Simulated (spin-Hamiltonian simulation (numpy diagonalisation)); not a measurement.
# χT and magnetisation of O₂⁻

Computed from a spin Hamiltonian for O₂⁻ in a powder, as isolated centres without exchange between them. Spin S = 1/2; g = 1.9642, 1.9991 and 2.3638 along x, y and z. χ is taken as moment over field at 0.1 T.

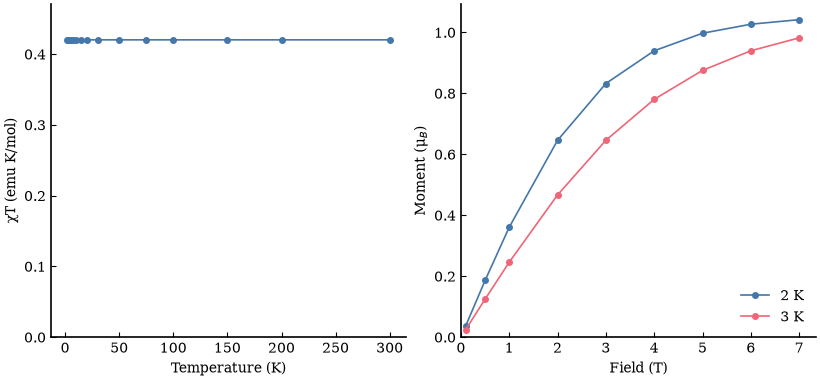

At 300 K χT is 0.420 emu K/mol, an effective moment of 1.83 μ_B. Free spins with S = 1/2 and these g values give the same: N_A μ_B² g² S(S + 1)/3k_B = 0.420. Down to 1.8 K it stays within 1 % of that value: Curie's law holds. At 2 K and 7 T the moment is 1.04 μ_B, close to the saturation value g S = 1.06 μ_B.
